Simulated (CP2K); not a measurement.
# r2SCAN/TZV2P-MOLOPT-SCAN-GTH (core potential) run of AlClF2 (SMILES [F][Al]([F])[Cl])

What is the energy change on altering one bond length of AlClF2 at r2SCAN/TZV2P-MOLOPT-SCAN-GTH (core potential)? 

The results are computed with CP2K 2026.2.

### Step 1. The system as given

AlClF2: 4 atoms, total charge 0, spin state singlet. SMILES: `[F][Al]([F])[Cl]`. Geometry: relaxed at PBE0-D4/def2-TZVP.

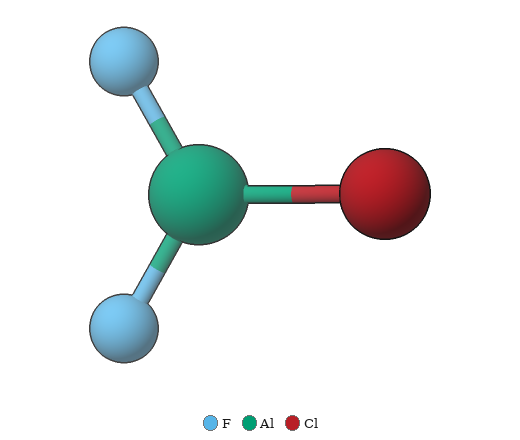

The structure, seen from a chosen angle (fluorine blue, aluminium teal, chlorine red).

### Step 2. The energy at r2SCAN/TZV2P-MOLOPT-SCAN-GTH (core potential)

Contents of job.inp:

```
&FORCE_EVAL
  METHOD Quickstep
  &DFT
    BASIS_SET_FILE_NAME BASIS_MOLOPT_UZH
    POTENTIAL_FILE_NAME POTENTIAL_UZH
    CHARGE 0
    MULTIPLICITY 1
    &QS
      METHOD GPW
      EPS_DEFAULT 1.0E-10
    &END QS
    &MGRID
      CUTOFF 550
      REL_CUTOFF 50
      NGRIDS 4
    &END MGRID
    # isolated system
    &POISSON
      PERIODIC NONE
      POISSON_SOLVER MULTIPOLE
    &END POISSON
    # self-consistent field
    &SCF
      SCF_GUESS ATOMIC
      EPS_SCF 1.0E-06
      MAX_SCF 40
      &OT ON
        MINIMIZER DIIS
        PRECONDITIONER FULL_ALL
      &END OT
      &OUTER_SCF
        EPS_SCF 1.0E-06
        MAX_SCF 8
      &END OUTER_SCF
    &END SCF
    &XC
      &XC_FUNCTIONAL
        &MGGA_X_R2SCAN
        &END MGGA_X_R2SCAN
        &MGGA_C_R2SCAN
        &END MGGA_C_R2SCAN
      &END XC_FUNCTIONAL
    &END XC
    &PRINT
      &MOMENTS
        PERIODIC F
        REFERENCE COM
        MAX_MOMENT 1
      &END MOMENTS
      &MO_CUBES
        NLUMO 3
        NHOMO -1
        WRITE_CUBE F
      &END MO_CUBES
      &HIRSHFELD OFF
      &END HIRSHFELD
    &END PRINT
  &END DFT
  # atoms, cell and kinds
  &SUBSYS
    # box in angstrom
    &CELL
      ABC [angstrom] 9.3 9.6 9.2
      PERIODIC NONE
    &END CELL
    &COORD
      F      0.997200     0.721760     1.149640
      Al     0.069280    -0.050750     0.053570
      F      0.273490    -1.653820    -0.164660
      Cl    -1.339980     0.982810    -1.038560
    &END COORD
    &TOPOLOGY
      &CENTER_COORDINATES
      &END CENTER_COORDINATES
    &END TOPOLOGY
    &KIND F
      BASIS_SET TZV2P-MOLOPT-SCAN-GTH-q7
      POTENTIAL GTH-SCAN-q7
    &END KIND
    &KIND Al
      BASIS_SET TZV2P-MOLOPT-SCAN-GTH-q3
      POTENTIAL GTH-SCAN-q3
    &END KIND
    &KIND Cl
      BASIS_SET TZV2P-MOLOPT-SCAN-GTH-q7
      POTENTIAL GTH-SCAN-q7
    &END KIND
  &END SUBSYS
&END FORCE_EVAL

&GLOBAL
  PROJECT_NAME job
  RUN_TYPE ENERGY
  PRINT_LEVEL MEDIUM
&END GLOBAL
```

Command:

```sh
$ OMP_NUM_THREADS=1 cp2k.psmp -i job.inp > job.out 2>&1
```

Log:

```text
CP2K| version string:                                       CP2K version 2026.2
 CP2K| Input file name                                                   job.inp

 GLOBAL| Basis set file name                                    BASIS_MOLOPT_UZH
 GLOBAL| Potential file name                                       POTENTIAL_UZH
 GLOBAL| Coordinate file name                                      __STD_INPUT__
 GLOBAL| Method name                                                        CP2K
 GLOBAL| Project name                                                        job
 GLOBAL| Run type                                                         ENERGY
 GLOBAL| FFT library                                                       FFTW3
 GLOBAL| Diagonalization library                                       ScaLAPACK
 GLOBAL| Global print level                                               MEDIUM
 GLOBAL| Total number of message passing processes                             1
 GLOBAL| Number of threads for this process                                    1
 GLOBAL| CPU model name                                                  UNKNOWN

 CELL| Volume [angstrom^3]:                                           821.376000
 CELL| Vector a [angstrom]:       9.300     0.000     0.000   |a| =     9.300000
 CELL| Vector b [angstrom]:       0.000     9.600     0.000   |b| =     9.600000
 CELL| Vector c [angstrom]:       0.000     0.000     9.200   |c| =     9.200000
 CELL| Angle (b,c), alpha [degree]:                                    90.000000
 CELL| Angle (a,c), beta  [degree]:                                    90.000000
 CELL| Angle (a,b), gamma [degree]:                                    90.000000
 CELL| Numerically orthorhombic:                                             YES
 CELL| Periodicity                                                          NONE

 GENERATE|  Preliminary Number of Bonds generated:                             0
 GENERATE|  Achieved consistency in connectivity generation.

 PW_GRID| Information for grid number                                          1
 PW_GRID| Cutoff [a.u.]                                                     34.5
 PW_GRID| spherical cutoff:                                                   NO
 PW_GRID|   Bounds   1              0      49                Points:          50
 PW_GRID|   Bounds   2              0      49                Points:          50
 PW_GRID|   Bounds   3              0      49                Points:          50
 PW_GRID| Volume element (a.u.^3)  0.4434E-01     Volume (a.u.^3)      5542.9201
 PW_GRID| Grid span                                                    HALFSPACE

 DFT| Spin restricted Kohn-Sham (RKS) calculation                            RKS
 DFT| Multiplicity                                                             1
 DFT| Number of spin states                                                    1
 DFT| Charge                                                                   0
 DFT| Self-interaction correction (SIC)                                       NO
 DFT| Cutoffs: density                                              1.000000E-10
 DFT|          gradient                                             1.000000E-10
 DFT|          tau                                                  1.000000E-10
 DFT|          cutoff_smoothing_range                               0.000000E+00
 DFT| XC density smoothing                                                  NONE
 DFT| XC derivatives                                                          PW

 FUNCTIONAL| MGGA_X_R2SCAN:
 FUNCTIONAL| {scale=1.000, spin-unpolarized}
 FUNCTIONAL| MGGA_C_R2SCAN:
 FUNCTIONAL| {scale=1.000, spin-unpolarized}

 QS| Method:                                                                 GPW
 QS| Density plane wave grid type                        NON-SPHERICAL FULLSPACE
 QS| Number of grid levels:                                                    4
 QS| Density cutoff [a.u.]:                                                275.0
 QS| Multi grid cutoff [a.u.]: 1) grid level                               275.0
 QS|                           2) grid level                                91.7
 QS|                           3) grid level                                30.6
 QS|                           4) grid level                                10.2
 QS| Grid level progression factor:                                          3.0
 QS| Relative density cutoff [a.u.]:                                        25.0
 QS| Interaction thresholds: eps_pgf_orb:                                1.0E-05
 QS|                         eps_filter_matrix:                          0.0E+00
 QS|                         eps_core_charge:                            1.0E-12
 QS|                         eps_rho_gspace:                             1.0E-10
 QS|                         eps_rho_rspace:                             1.0E-10
 QS|                         eps_gvg_rspace:                             1.0E-05
 QS|                         eps_ppl:                                    1.0E-02
 QS|                         eps_ppnl:                                   1.0E-07

 ATOMIC KIND INFORMATION

  1. Atomic kind: F                                     Number of atoms:       2

     Orbital Basis Set                                  TZV2P-MOLOPT-SCAN-GTH-q7

[... 143 lines left out ...]
  Step     Update method      Time    Convergence         Total energy    Change
[... 1 line left out ...]
  Decoupling Energy:                                               0.0040088007
[... 1 line left out ...]
  Decoupling Energy:                                               0.0041721753
[... 1 line left out ...]
  Decoupling Energy:                                               0.0014763481
[... 1 line left out ...]
  Decoupling Energy:                                               0.0003866679
[... 1 line left out ...]
  Decoupling Energy:                                               0.0005848134
[... 1 line left out ...]
  Decoupling Energy:                                               0.0002524136
[... 1 line left out ...]
  Decoupling Energy:                                               0.0001285788
[... 1 line left out ...]
  Decoupling Energy:                                               0.0001803032
[... 1 line left out ...]
  Decoupling Energy:                                               0.0002066304
[... 1 line left out ...]
  Decoupling Energy:                                               0.0002013848
[... 1 line left out ...]
  Decoupling Energy:                                               0.0001916670
[... 1 line left out ...]
  Decoupling Energy:                                               0.0001816538
[... 1 line left out ...]
  Decoupling Energy:                                               0.0001830962
    13 OT DIIS     0.15E+00    2.4     0.00042702       -65.6856856217 -6.97E-05
  Decoupling Energy:                                               0.0001815979
    14 OT DIIS     0.15E+00    2.4     0.00024253       -65.6857094901 -2.39E-05
  Decoupling Energy:                                               0.0001821209
    15 OT DIIS     0.15E+00    2.4     0.00014665       -65.6857152817 -5.79E-06
  Decoupling Energy:                                               0.0001818918
    16 OT DIIS     0.15E+00    2.4     0.00006297       -65.6857188412 -3.56E-06
  Decoupling Energy:                                               0.0001818888
    17 OT DIIS     0.15E+00    2.3     0.00004078       -65.6857192960 -4.55E-07
  Decoupling Energy:                                               0.0001819848
    18 OT DIIS     0.15E+00    2.4     0.00002088       -65.6857196662 -3.70E-07
  Decoupling Energy:                                               0.0001819360
    19 OT DIIS     0.15E+00    2.4     0.00001422       -65.6857197790 -1.13E-07
  Decoupling Energy:                                               0.0001819708
    20 OT DIIS     0.15E+00    2.4     0.00000847       -65.6857197288  5.02E-08
  Decoupling Energy:                                               0.0001819621
    21 OT DIIS     0.15E+00    2.4     0.00000701       -65.6857197442 -1.54E-08
  Decoupling Energy:                                               0.0001819548
    22 OT DIIS     0.15E+00    2.4     0.00000377       -65.6857197657 -2.15E-08
  Decoupling Energy:                                               0.0001819613
    23 OT DIIS     0.15E+00    2.4     0.00000186       -65.6857197665 -7.99E-10
  Decoupling Energy:                                               0.0001819569
    24 OT DIIS     0.15E+00    2.4     0.00000118       -65.6857197673 -7.17E-10
  Decoupling Energy:                                               0.0001819585
    25 OT DIIS     0.15E+00    2.3     0.00000076       -65.6857197735 -6.19E-09

  *** SCF run converged in    25 steps ***

  Electronic density on regular grids:        -23.9999999999        0.0000000001
  Core density on regular grids:               23.9999999985       -0.0000000015
  Total charge density on r-space grids:       -0.0000000015
  Total charge density g-space grids:          -0.0000000015

  Overlap energy of the core charge distribution:               0.00000000906089
  Self energy of the core charge distribution:               -169.32442563743422
  Core Hamiltonian energy:                                     45.36866943936299
  Hartree energy:                                              71.41594960554390
  Exchange-correlation energy:                                -13.14591318998419

  Total energy:                                               -65.68571977345061

  outer SCF iter =    1 RMS gradient =   0.76E-06 energy =        -65.6857197735
  outer SCF loop converged in   1 iterations or   25 steps

 !-----------------------------------------------------------------------------!
                     Mulliken Population Analysis

 #  Atom  Element  Kind  Atomic population                           Net charge
       1     F        1          7.426784                             -0.426784
       2     Al       2          1.829717                              1.170283
       3     F        1          7.425040                             -0.425040
       4     Cl       3          7.318459                             -0.318459
 # Total charge                             24.000000                 -0.000000

 !-----------------------------------------------------------------------------!

 ELECTRIC/MAGNETIC MOMENTS
  Reference Point [Bohr]              8.70663678     10.00136388      8.27427814
  Charges
    Electronic=    -24.00000000    Core=    24.00000000    Total=    -0.00000000
  Dipoles are based on the traditional operator.
  Dipole moment [Debye]
    X= -0.3050116E+00 Y=  0.2333817E+00 Z= -0.2425583E+00  Total=      0.4542396

  Eigenvalues of the occupied subspace spin            1
 ---------------------------------------------
      -1.13926794     -1.13182454     -0.80413486     -0.46325813
      -0.42726625     -0.40986726     -0.40240984     -0.38850863
      -0.38103513     -0.37900778     -0.33292556     -0.32436436
 Fermi Energy [eV] :   -8.826403

  Using OT eigensolver for additional unoccupied orbitals spin            1
  Lowest Eigenvalues of the unoccupied subspace spin            1
 -----------------------------------------------------
 WARNING : did not converge in ot_eigensolver
 number of iterations          299  exceeded maximum
 current gradient / target gradient   9.0419427896503565E-005  /    1.0000000000000001E-005
      -0.06003690     -0.02622506      0.06390898

 HOMO - LUMO gap [eV] :    7.192716

 ENERGY| Total FORCE_EVAL ( QS ) energy [hartree]            -65.685719773450614

 MEMORY| Estimated peak process memory [MiB]                                1034

 -------------------------------------------------------------------------------
 ----                             MULTIGRID INFO                            ----
 -------------------------------------------------------------------------------
 count for grid        1:          16661          cutoff [a.u.]          275.00
 count for grid        2:          19934          cutoff [a.u.]           91.67
 count for grid        3:          12748          cutoff [a.u.]           30.56
 count for grid        4:           6066          cutoff [a.u.]           10.19
 total gridlevel count  :          55409

 -------------------------------------------------------------------------------
 -                                                                             -
 -                                T I M I N G                                  -
 -                                                                             -
 -------------------------------------------------------------------------------
 SUBROUTINE                       CALLS  ASD         SELF TIME        TOTAL TIME
                                MAXIMUM       AVERAGE  MAXIMUM  AVERAGE  MAXIMUM
 CP2K                                 1  1.0    0.114    0.114   61.949   61.949
 qs_energies                          1  2.0    0.000    0.000   61.392   61.392
 scf_env_do_scf                       1  3.0    0.000    0.000   59.814   59.814
 scf_env_do_scf_inner_loop           25  4.0    0.002    0.002   57.745   57.745
 qs_ks_update_qs_env                 26  5.0    0.000    0.000   48.671   48.671
 rebuild_ks_matrix                   25  6.0    0.000    0.000   48.669   48.669
 qs_ks_build_kohn_sham_matrix        25  7.0    0.003    0.003   48.669   48.669
 qs_vxc_create                       25  8.0    0.000    0.000   38.147   38.147
 xc_vxc_pw_create                    25  9.0    0.284    0.284   38.147   38.147
 fft_wrap_pw1pw2                    661 10.0    0.010    0.010   31.196   31.196
 fft_wrap_pw1pw2_280                355 11.4    3.759    3.759   30.036   30.036
 xc_rho_set_and_dset_create          25 10.0    0.196    0.196   27.684   27.684
 xc_functional_eval                  50 11.0    0.000    0.000   21.885   21.885
 libxc_lda_eval                      50 12.0   21.884   21.884   21.885   21.885
 fft3d_s                            662 11.9   16.181   16.181   16.188   16.188
 -------------------------------------------------------------------------------

 -------------------------------------------------------------------------------
```

It took 62 s on 1 thread of Arm Neoverse V2, shared host; peak memory 1 GiB.

(Continued in part 2 of 2.)
